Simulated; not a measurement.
**Geometry relaxation of WH5ClOF2**

System: WH5ClOF2.
Method: RKS PBE/def2-SVP.

The input holds or restrains some coordinates. It belongs to a series of runs on one base structure; here: pulled along the bonds that form and break, towards end B.

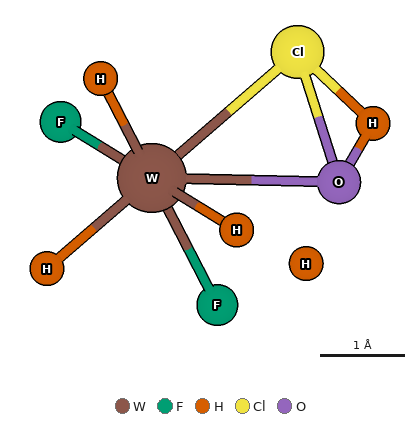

The structure as given in the input (ball-and-stick view, seen at a tilt). Sticks mark near contacts. Bond lengths as drawn: Cl–H 1.26 Å, Cl–O 1.84 Å, Cl–W 2.39 Å, F–W 1.85 to 2.20 Å, H–O 1.01 Å, H–W 1.72 Å and O–W 2.24 Å.

Summary:

| quantity | value |
| --- | --- |
| outcome | converged under the restraints of the input |
| total energy | −21891.8557 eV |
| mean-field energy | −21891.8557 eV |
| largest force (length of the vector) at the end, held atoms and coordinates included | 0.772 eV/Å |
| hardware | 4 threads of Arm Neoverse V2, 24 GiB of memory available, shared host |
| wall time | 39 s (CPU time 2.4 min) |
| peak memory | 0.25 GiB |

Input:
```yaml
crystal:
  periodic: [false, false, false]
  atoms:
    - { symbol: W, position_ang: [0.0, 0.0, 0.0] }
    - { symbol: F, position_ang: [0.0, 0.0, 2.2] }
    - { symbol: H, position_ang: [1.72, 0.0, 0.0] }
    - { symbol: H, position_ang: [0.0, 1.72, 0.0] }
    - { symbol: F, position_ang: [-1.85, 0.0, 0.0] }
    - { symbol: Cl, position_ang: [0.0, -2.39, 0.0] }
    - { symbol: H, position_ang: [0.0, 0.0, -1.72] }
    - { symbol: O, position_ang: [1.4672, -1.5382, 0.7063] }
    - { symbol: H, position_ang: [1.0148, -2.4401, 0.751] }
    - { symbol: H, position_ang: [0.8742, -0.9165, 1.8599] }
basis:
  gaussian: { orbitals: def2-SVP }
hamiltonian:
  xc: pbe
relax:
  f_tol: 0.15
  max_steps: 25
  restrain:
    - { distance: [0, 7], at: 1.94, k: 30.0 }
    - { distance: [9, 1], at: 0.92, k: 30.0 }
    - { distance: [0, 1], at: 3.05, k: 30.0 }
    - { distance: [9, 7], at: 2.21, k: 30.0 }
```

Run as:
```bash
dft run input.yaml --threads 4 --pin off --max-ram 5120MiB --backend cpu --events-out ev --progress --plain --runs-dir out
```

Log:
```
The last accepted step is kept in [file] (removed where the run ends without a failure and the disk answers)
Engine: dft, aarch64-unknown-linux-gnu
Functional definition: PBE
  parameter kappa = 0.804
  parameter beta = 0.06672455060314922
  exchange = pbe_x(kappa = kappa, mu = beta*pi^2/3)
  correlation = pbe_c(beta = beta)
1231 factors; their error is unknown
mean field evaluation 1: about -21870.1492 eV, gradient 7.6e1 eV
mean field evaluation 2: about -21599.9601 eV, gradient 2.9e2 eV
mean field evaluation 4: about -21857.0993 eV, gradient 9.9e1 eV
mean field evaluation 8: about -21881.7397 eV, gradient 3.4e-1 eV
mean field evaluation 16: about -21874.2718 eV, gradient 2.8e1 eV
mean field evaluation 32: about -21881.3834 eV, gradient 5.2e-4 eV
mean field -21881.74033843 eV, -804.1391254609 hartree, gradient 9.9e-6 eV, S^2 0.000000; 4 other end points of the search recorded, 0 dependent functions left out
the calculation of the forces begins
reference -21881.74040650 eV, -804.1391279625 hartree; 31, 31 occupied and 86, 86 virtual orbitals, 1231 factors
relax step   1: F+E_penalty+E_count = -21881.74033843 eV  Δ(F+E_penalty+E_count) = +0.000e0 eV  max|allowed force component| = 1.383e1 eV/Å  E_restraint = 23.41666244 eV  max|allowed force component, restraints' pulls added| = 2.130e1 eV/Å  Δτ_max = 0.0000 Å  (174 SCF iters, accepted)
  distance W 0 - O 7 = 2.2400 Å
  distance H 9 - F 1 = 1.3114 Å
  distance W 0 - F 1 = 2.2000 Å
  distance H 9 - O 7 = 1.4384 Å
these checks for a lower state are left out or cut short: starts, cluster_reference, orbital_swaps, neighbouring_geometries, increment
1231 factors; their error is unknown
mean field -21883.85527980 eV, -804.2168481227 hartree, gradient 2.3e-5 eV, S^2 0.000000; 1 other end points of the search recorded, 0 dependent functions left out
[... from here on the field's lines of each further geometry are left out, up to the last ...]
relax step   2: F+E_penalty+E_count = -21883.85527980 eV  Δ(F+E_penalty+E_count) = -2.115e0 eV  max|allowed force component| = 1.005e1 eV/Å  E_restraint = 9.78158266 eV  max|allowed force component, restraints' pulls added| = 1.534e1 eV/Å  Δτ_max = 0.1948 Å  (106 SCF iters, accepted)
relax step   3: F+E_penalty+E_count = -21885.88591628 eV  Δ(F+E_penalty+E_count) = -2.031e0 eV  max|allowed force component| = 7.238e0 eV/Å  E_restraint = 2.60725374 eV  max|allowed force component, restraints' pulls added| = 8.807e0 eV/Å  Δτ_max = 0.1948 Å  (115 SCF iters, accepted)
relax step   4: F+E_penalty+E_count = -21886.97403359 eV  Δ(F+E_penalty+E_count) = -1.088e0 eV  max|allowed force component| = 5.236e0 eV/Å  E_restraint = 0.81711699 eV  max|allowed force component, restraints' pulls added| = 5.236e0 eV/Å  Δτ_max = 0.0969 Å  (93 SCF iters, accepted)
relax step   5: F+E_penalty+E_count = -21888.29462331 eV  Δ(F+E_penalty+E_count) = -1.321e0 eV  max|allowed force component| = 2.742e0 eV/Å  E_restraint = 0.12919335 eV  max|allowed force component, restraints' pulls added| = 2.742e0 eV/Å  Δτ_max = 0.1462 Å  (47 SCF iters, accepted)
relax step   6: F+E_penalty+E_count = -21889.53334570 eV  Δ(F+E_penalty+E_count) = -1.239e0 eV  max|allowed force component| = 1.334e0 eV/Å  E_restraint = 0.00942564 eV  max|allowed force component, restraints' pulls added| = 1.334e0 eV/Å  Δτ_max = 0.1950 Å  (40 SCF iters, accepted)
relax step   7: F+E_penalty+E_count = -21890.06028283 eV  Δ(F+E_penalty+E_count) = -5.269e-1 eV  max|allowed force component| = 6.281e-1 eV/Å  E_restraint = 0.00860130 eV  max|allowed force component, restraints' pulls added| = 7.654e-1 eV/Å  Δτ_max = 0.1979 Å  (39 SCF iters, accepted)
relax step   8: F+E_penalty+E_count = -21890.31841510 eV  Δ(F+E_penalty+E_count) = -2.581e-1 eV  max|allowed force component| = 1.014e0 eV/Å  E_restraint = 0.03209460 eV  max|allowed force component, restraints' pulls added| = 2.169e0 eV/Å  Δτ_max = 0.1958 Å  (39 SCF iters, accepted)
relax step   9: F+E_penalty+E_count = -21890.58717206 eV  Δ(F+E_penalty+E_count) = -2.688e-1 eV  max|allowed force component| = 1.051e0 eV/Å  E_restraint = 0.02311199 eV  max|allowed force component, restraints' pulls added| = 1.671e0 eV/Å  Δτ_max = 0.1950 Å  (38 SCF iters, accepted)
relax step  10: F+E_penalty+E_count = -21890.89148292 eV  Δ(F+E_penalty+E_count) = -3.043e-1 eV  max|allowed force component| = 9.020e-1 eV/Å  E_restraint = 0.02222357 eV  max|allowed force component, restraints' pulls added| = 1.189e0 eV/Å  Δτ_max = 0.1915 Å  (38 SCF iters, accepted)
relax step  11: F+E_penalty+E_count = -21891.23884264 eV  Δ(F+E_penalty+E_count) = -3.474e-1 eV  max|allowed force component| = 9.456e-1 eV/Å  E_restraint = 0.01814073 eV  max|allowed force component, restraints' pulls added| = 1.119e0 eV/Å  Δτ_max = 0.1959 Å  (38 SCF iters, accepted)
relax step  12: F+E_penalty+E_count = -21891.52898645 eV  Δ(F+E_penalty+E_count) = -2.901e-1 eV  max|allowed force component| = 9.389e-1 eV/Å  E_restraint = 0.01852495 eV  max|allowed force component, restraints' pulls added| = 1.118e0 eV/Å  Δτ_max = 0.1958 Å  (39 SCF iters, accepted)
relax step  13: F+E_penalty+E_count = -21891.74426650 eV  Δ(F+E_penalty+E_count) = -2.153e-1 eV  max|allowed force component| = 9.574e-1 eV/Å  E_restraint = 0.01521355 eV  max|allowed force component, restraints' pulls added| = 5.915e-1 eV/Å  Δτ_max = 0.2000 Å  (37 SCF iters, accepted)
relax step  14: F+E_penalty+E_count = -21891.81160559 eV  Δ(F+E_penalty+E_count) = -6.734e-2 eV  max|allowed force component| = 9.336e-1 eV/Å  E_restraint = 0.01398743 eV  max|allowed force component, restraints' pulls added| = 4.857e-1 eV/Å  Δτ_max = 0.2000 Å  (38 SCF iters, accepted)
relax step  15: F+E_penalty+E_count = -21891.84288185 eV  Δ(F+E_penalty+E_count) = -3.128e-2 eV  max|allowed force component| = 7.880e-1 eV/Å  E_restraint = 0.01039145 eV  max|allowed force component, restraints' pulls added| = 3.773e-1 eV/Å  Δτ_max = 0.1998 Å  (38 SCF iters, accepted)
relax step  16: F+E_penalty+E_count = -21891.85393052 eV  Δ(F+E_penalty+E_count) = -1.105e-2 eV  max|allowed force component| = 5.612e-1 eV/Å  E_restraint = 0.01293437 eV  max|allowed force component, restraints' pulls added| = 4.675e-1 eV/Å  Δτ_max = 0.0650 Å  (32 SCF iters, accepted)
the calculation of the forces begins
reference -21891.85570544 eV, -804.5108583421 hartree; 31, 31 occupied and 86, 86 virtual orbitals, 1231 factors
relax step  17: F+E_penalty+E_count = -21891.85563468 eV  Δ(F+E_penalty+E_count) = -1.704e-3 eV  max|allowed force component| = 5.383e-1 eV/Å  E_restraint = 0.01070092 eV  max|allowed force component, restraints' pulls added| = 5.050e-2 eV/Å  Δτ_max = 0.0303 Å  (33 SCF iters, accepted)
  distance W 0 - O 7 = 1.9188 Å
  distance H 9 - F 1 = 0.9343 Å
  distance W 0 - F 1 = 3.0422 Å
  distance H 9 - O 7 = 2.2100 Å
1231 factors; their error is unknown
mean field evaluation 224: about -21891.8556 eV, gradient 1.1e-3 eV
```

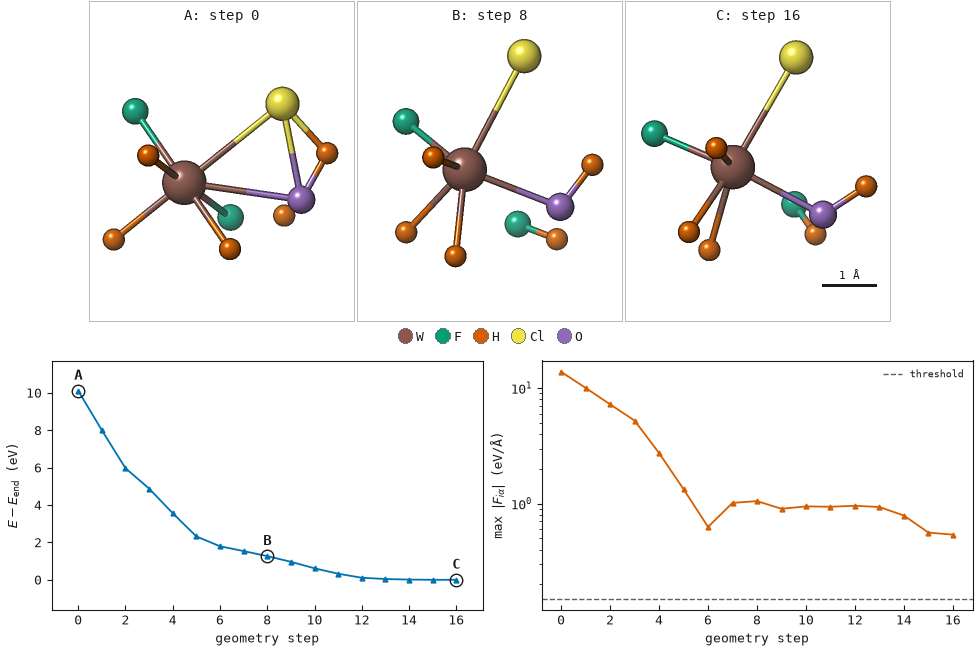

Frames of the restrained relaxation (ball-and-stick view, seen at a tilt) above the curves, on which the letters mark them (the first geometry is step 0 here and step 1 in the log).

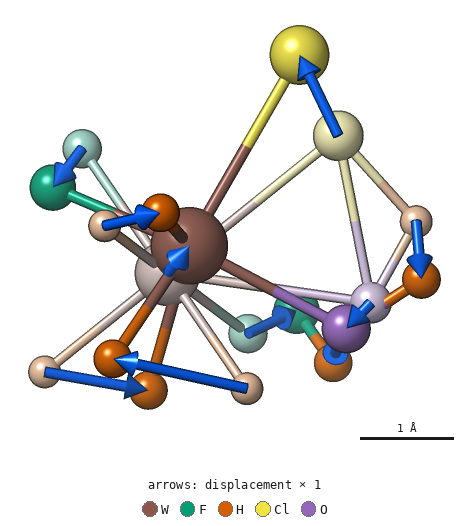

Start (faint) and end (solid) with the displacements as blue arrows, at true length (ball-and-stick view, seen at a tilt). The two geometries are laid on each other by the best rigid fit. The atom that moves furthest after the best rigid fit is H3 (1.52 Å). Largest moves by element: H 1.52 Å, Cl 0.98 Å, F 0.80 Å, W 0.46 Å, O 0.39 Å. Among the contacts that change: Cl6–H9 1.263 → 2.777 Å, Cl6–O8 1.838 → 3.006 Å, W1–F2 2.200 → 3.042 Å, F2–H10 1.311 → 0.934 Å. New bonds form: F2–H10 (1.31 → 0.93 Å). Bonds break: Cl6–H9 (1.26 → 2.78 Å), Cl6–O8 (1.84 → 3.01 Å), W1–F2 (2.20 → 3.04 Å). Among the angles that change: H3–W1–F5 180.0° → 96.3°, H3–W1–Cl6 90.0° → 151.6°, H4–W1–O8 133.4° → 79.5°. The energy falls by 10.115 eV in 16 geometry steps. Largest force component: 14 eV/Å at the start, 0.54 eV/Å at the end. (Atoms are counted from 1 in the order of the input.)

```
mean field -21891.85563468 eV, -804.5108557419 hartree, gradient 2.6e-5 eV, S^2 0.000000; 1 other end points of the search recorded, 0 dependent functions left out
the calculation of the forces begins
reference -21891.85570544 eV, -804.5108583421 hartree; 31, 31 occupied and 86, 86 virtual orbitals, 1231 factors
Total energy: -21891.85570544 eV, -804.5108583421 hartree
Atom 0 at     0.033183    -0.386536    -0.221104 Å, force     0.516399    -0.294597     0.492206 eV/Å
Atom 1 at    -0.195419    -0.524275     2.809358 Å, force    -0.347084     0.021610    -0.149427 eV/Å
Atom 2 at     0.934702     0.894622    -0.910848 Å, force    -0.036927    -0.012530     0.005736 eV/Å
Atom 3 at     0.681734     0.981657     0.591415 Å, force     0.020184     0.020082     0.010314 eV/Å
Atom 4 at    -1.584964     0.498247    -0.191709 Å, force     0.010583     0.012188     0.008067 eV/Å
Atom 5 at    -0.933530    -2.562056    -0.322737 Å, force    -0.003070    -0.006862    -0.006478 eV/Å
Atom 6 at     0.396261    -0.563458    -1.853618 Å, force     0.006020    -0.009370     0.011351 eV/Å
Atom 7 at     1.555762    -1.177802     0.637669 Å, force    -0.538288     0.260386    -0.238860 eV/Å
Atom 8 at     1.627539    -2.154614     0.671302 Å, force    -0.008351     0.033635    -0.010589 eV/Å
Atom 9 at     0.710933    -0.570584     2.587471 Å, force     0.380534    -0.024542    -0.122321 eV/Å
Dipole moment:     0.525554    -0.096298     0.078491 e Å
```

Trajectory as extended XYZ (Å, eV, eV/Å), 11 of the 17 frames kept, from step=1 to step=17:
```
10
Properties=species:S:1:pos:R:3:forces:R:3 step=1 energy=-21881.74034
W     0.0000    0.0000    0.0000    1.3525  -1.8841   2.2359
F     0.0000    0.0000    2.2000    1.6360  -1.6125  -1.1502
H     1.7200    0.0000    0.0000    1.0078   3.0792  -0.8082
H     0.0000    1.7200    0.0000    0.2694   0.1217  -0.8430
F    -1.8500    0.0000    0.0000   -1.6908   1.0924  -0.2026
Cl    0.0000   -2.3900    0.0000  -13.8345  -6.9420  -8.8467
H     0.0000    0.0000   -1.7200    0.2125   0.0663   0.0916
O     1.4672   -1.5382    0.7063    7.2286   8.6375   5.8299
H     1.0148   -2.4401    0.7510    3.7031  -3.1634   4.0383
H     0.8742   -0.9165    1.8599    0.1154   0.6049  -0.3450
10
Properties=species:S:1:pos:R:3:forces:R:3 step=3 energy=-21885.88592
W     0.0965   -0.1606   -0.2151   -1.2049  -1.9594   1.7148
F     0.0847   -0.0851    2.5068   -0.0179  -0.1216  -0.6196
H     1.7508    0.0883   -0.0119    0.4533   1.9129   0.8735
H     0.0090    1.6920   -0.0187    0.2728  -1.3969   0.0959
F    -1.8301    0.0293    0.0054    1.2813   0.4434   0.6221
Cl   -0.1793   -2.5394   -0.0909   -7.2382  -3.0296  -2.4063
H     0.0094    0.0028   -1.7762    0.3899  -0.0007  -2.7769
O     1.5487   -1.4486    0.5026    3.3104   2.5229   2.3186
H     1.0415   -2.4207    0.7496    2.2686   1.6454  -0.1265
H     0.6950   -0.7228    2.1457    0.4849  -0.0164   0.3045
10
Properties=species:S:1:pos:R:3:forces:R:3 step=4 energy=-21886.97403
W     0.1080   -0.2203   -0.2678   -0.7204  -1.1661   2.3625
F     0.0819   -0.0823    2.6030   -0.2101   0.0583  -0.5212
H     1.7575    0.1265    0.0029   -0.3517   1.7480   0.3227
H     0.0148    1.6601   -0.0176    0.3435  -1.6583  -0.0318
F    -1.8041    0.0363    0.0166    1.3250   0.2402   0.4566
Cl   -0.2649   -2.5804   -0.1107   -5.2359  -1.9289  -1.5519
H     0.0175    0.0009   -1.8314    0.4672   0.0012  -2.6523
O     1.5807   -1.4180    0.4666    1.5444   0.8445   2.2329
H     1.0582   -2.3886    0.7250    2.1876   2.0780  -0.7933
H     0.6767   -0.6990    2.2105    0.6503  -0.2169   0.1757
10
Properties=species:S:1:pos:R:3:forces:R:3 step=6 energy=-21889.53335
W     0.1238   -0.3192   -0.3007   -0.1831  -0.0897   0.4938
F     0.0615   -0.0737    2.7316   -0.2915   0.1693  -0.3648
H     1.6535    0.3763   -0.0251   -0.5971   1.0858  -0.2794
H     0.0926    1.4238   -0.0191    0.1620  -0.6668   0.0523
F    -1.7110    0.0518    0.0746    0.3918   0.0709   0.2626
Cl   -0.5654   -2.6428   -0.1731   -1.3338  -0.1366  -0.4806
H     0.1236   -0.0436   -1.9743    0.4713  -0.2846  -0.3512
O     1.5785   -1.3660    0.4913   -0.0303  -0.6093   0.9174
H     1.1764   -2.2984    0.5997    0.8104   0.7732  -0.2646
H     0.6928   -0.6730    2.3924    0.6002  -0.3123   0.0144
10
Properties=species:S:1:pos:R:3:forces:R:3 step=7 energy=-21890.06028
W     0.1262   -0.3504   -0.3092    0.1519  -0.1938   0.3769
F     0.0525   -0.0932    2.7260    0.0689  -0.1119  -0.4485
H     1.5688    0.5484   -0.0735   -0.3906   0.2986  -0.3401
H     0.1088    1.3368    0.0025    0.0455  -0.0970   0.1072
F    -1.6755    0.0638    0.1182   -0.0816   0.0188   0.1529
Cl   -0.7121   -2.6378   -0.2422   -0.4466   0.2285  -0.3591
H     0.2229   -0.1199   -2.0083    0.2975  -0.2368   0.0148
O     1.5594   -1.3659    0.5296    0.1066   0.6281   0.4117
H     1.2182   -2.2820    0.5842    0.0648  -0.5347   0.0174
H     0.7570   -0.6646    2.4699    0.1836   0.0001   0.0666
10
Properties=species:S:1:pos:R:3:forces:R:3 step=9 energy=-21890.58717
W     0.1025   -0.3801   -0.2923    0.5892  -0.2661   1.0510
F     0.0774   -0.1575    2.7539    0.7149  -0.4195  -0.2965
H     1.4624    0.6957   -0.3845   -0.3752  -0.0151  -0.7157
H     0.1083    1.2809    0.1587    0.2153  -0.1994   0.4505
F    -1.7071    0.0657    0.1139    0.0568   0.0815  -0.4288
Cl   -0.8632   -2.5787   -0.5008    0.0276   0.1041  -0.2521
H     0.3918   -0.2775   -1.9884   -0.0277  -0.0590   0.3145
O     1.5075   -1.3208    0.6347   -0.8032   0.0412  -0.2902
H     1.2355   -2.2773    0.6520    0.2646   0.3409   0.1712
H     0.9109   -0.6152    2.6500   -0.6623   0.3914  -0.0039
10
Properties=species:S:1:pos:R:3:forces:R:3 step=11 energy=-21891.23884
W     0.0977   -0.3997   -0.2454    0.0031   0.6450   0.5469
F     0.0747   -0.1873    2.7954   -0.5723   0.1303   0.0122
H     1.3084    0.7741   -0.7216   -0.7753  -0.1342  -0.1385
H     0.2492    1.1885    0.4528    0.3164  -0.4365   0.2941
F    -1.7179    0.1317   -0.0300    0.9456   0.0065  -0.4842
Cl   -0.8730   -2.5656   -0.6150    0.0141  -0.0919   0.0079
H     0.4024   -0.3584   -1.9165   -0.0128  -0.1976   0.2023
O     1.5023   -1.3033    0.6737   -0.8014  -0.0548  -0.4110
H     1.2740   -2.2666    0.7299    0.3392   0.3271   0.1152
H     0.9084   -0.5782    2.6739    0.5434  -0.1939  -0.1451
10
Properties=species:S:1:pos:R:3:forces:R:3 step=12 energy=-21891.52899
W     0.0841   -0.3946   -0.2340   -0.1173   0.6438   0.3571
F     0.0491   -0.2359    2.8096   -0.5585   0.0379   0.0630
H     1.1760    0.8360   -0.8219   -0.6463  -0.1727   0.1240
H     0.3607    1.1191    0.5980    0.2732  -0.4600   0.0073
F    -1.6966    0.2111   -0.1359    0.9389  -0.0605  -0.2593
Cl   -0.8671   -2.5702   -0.6186    0.0071  -0.0750   0.1015
H     0.3959   -0.4238   -1.8917    0.0628  -0.1273   0.1010
O     1.4957   -1.2995    0.6733   -0.6970   0.2107  -0.4044
H     1.3136   -2.2639    0.7540    0.2512   0.1196   0.0769
H     0.9149   -0.5431    2.6644    0.4859  -0.1165  -0.1672
10
Properties=species:S:1:pos:R:3:forces:R:3 step=14 energy=-21891.81161
W    -0.0015   -0.3923   -0.2326    0.9336  -0.0993  -0.0451
F    -0.0951   -0.5008    2.8103   -0.2149  -0.0362  -0.1053
H     0.9884    0.8672   -0.8629   -0.2159  -0.1200   0.0711
H     0.6400    0.9526    0.6408   -0.0140  -0.0896  -0.0543
F    -1.6157    0.4881   -0.2080   -0.1960   0.0117   0.0265
Cl   -0.8497   -2.6214   -0.4724   -0.0474   0.1748   0.1349
H     0.3552   -0.5260   -1.8838   -0.0195   0.0277   0.2375
O     1.5160   -1.1958    0.6161   -0.4974   0.4432  -0.0788
H     1.4730   -2.1496    0.8018    0.1056  -0.3353  -0.0568
H     0.8157   -0.4868    2.5879    0.1658   0.0231  -0.1296
10
Properties=species:S:1:pos:R:3:forces:R:3 step=15 energy=-21891.84288
W     0.0294   -0.3807   -0.2355    0.4146  -0.4359   0.7880
F    -0.1738   -0.5685    2.7975   -0.2819   0.0340  -0.1313
H     0.9697    0.8936   -0.8944   -0.0680  -0.0369  -0.0356
H     0.6584    0.9646    0.6310    0.0143   0.0361  -0.1302
F    -1.5940    0.4956   -0.2314    0.0471   0.0323   0.0276
Cl   -0.9402   -2.5588   -0.3057    0.0301   0.0356  -0.0786
H     0.3800   -0.5619   -1.8709    0.0973   0.0551   0.0090
O     1.5423   -1.1740    0.6404   -0.4884   0.1103  -0.3377
H     1.6174   -2.1536    0.6780   -0.0435   0.1920   0.0043
H     0.7370   -0.5211    2.5882    0.2784  -0.0225  -0.1156
10
Properties=species:S:1:pos:R:3:forces:R:3 step=17 energy=-21891.85563
W     0.0332   -0.3865   -0.2211    0.5164  -0.2946   0.4922
F    -0.1954   -0.5243    2.8094   -0.3471   0.0216  -0.1494
H     0.9347    0.8946   -0.9108   -0.0369  -0.0125   0.0057
H     0.6817    0.9817    0.5914    0.0202   0.0201   0.0103
F    -1.5850    0.4982   -0.1917    0.0106   0.0122   0.0081
Cl   -0.9335   -2.5621   -0.3227   -0.0031  -0.0069  -0.0065
H     0.3963   -0.5635   -1.8536    0.0060  -0.0094   0.0114
O     1.5558   -1.1778    0.6377   -0.5383   0.2604  -0.2389
H     1.6275   -2.1546    0.6713   -0.0084   0.0336  -0.0106
H     0.7109   -0.5706    2.5875    0.3805  -0.0245  -0.1223
```
